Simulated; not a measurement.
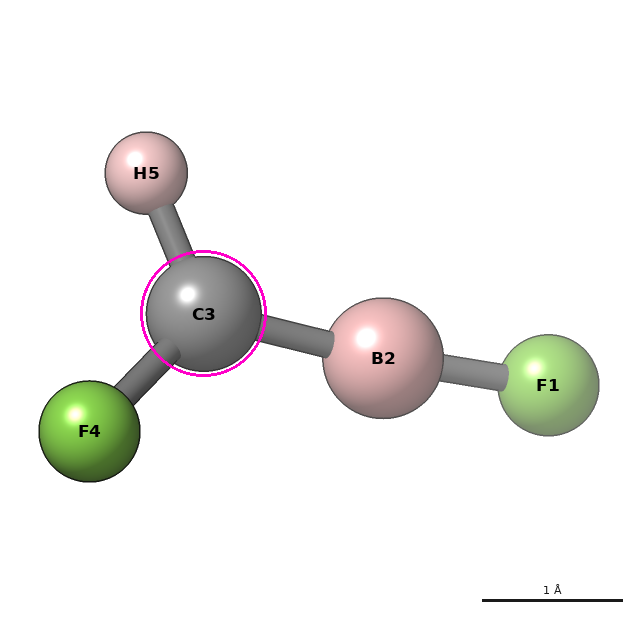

Orthographic view. Depth is shown by fading: the farther an atom, the more it takes the colour of the background. The geometry was computed by an optimisation with PBE-D4/def2-SVP. No frequency run is at hand to confirm it as a minimum.

Question: Name the neighbours of the circled atom.

Answer: The circled atom is C3; it is bonded to B2, F4, H5.

Question: Which two atoms are farthest apart in space?

Answer: F1 and F4, 3.70 Å.

Question: Which atom is nearest the viewer?

Answer: F4, 0.9 Å in front of the mean position.

Question: Which atom is farthest from the viewer?

Answer: F1, 0.8 Å behind the mean position.

Cost: the calculation behind this (5 atoms in its input) needed 26 s of wall time on 2 threads of Intel Xeon Platinum 8488C. The host was shared, and the program was a development build.
